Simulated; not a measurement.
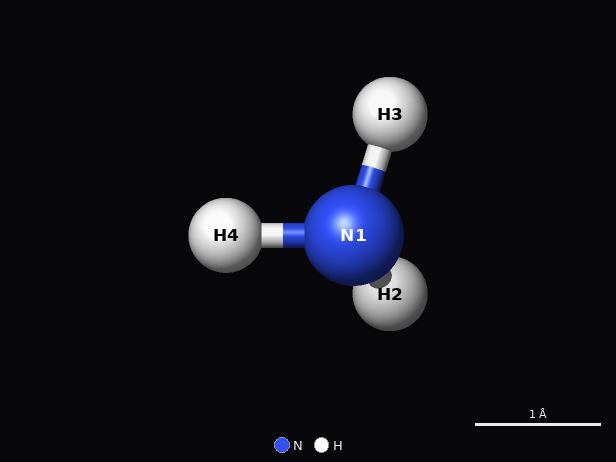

The picture comes from a calculation with the program.

Atoms carry their numbers in the input. Geometry: a fixed input geometry, not necessarily a minimum.

Give the bond lengths.

```tsv
bond	length (Å)	order
N1–H2	1.015	single
N1–H3	1.015	single
N1–H4	1.020	single
```
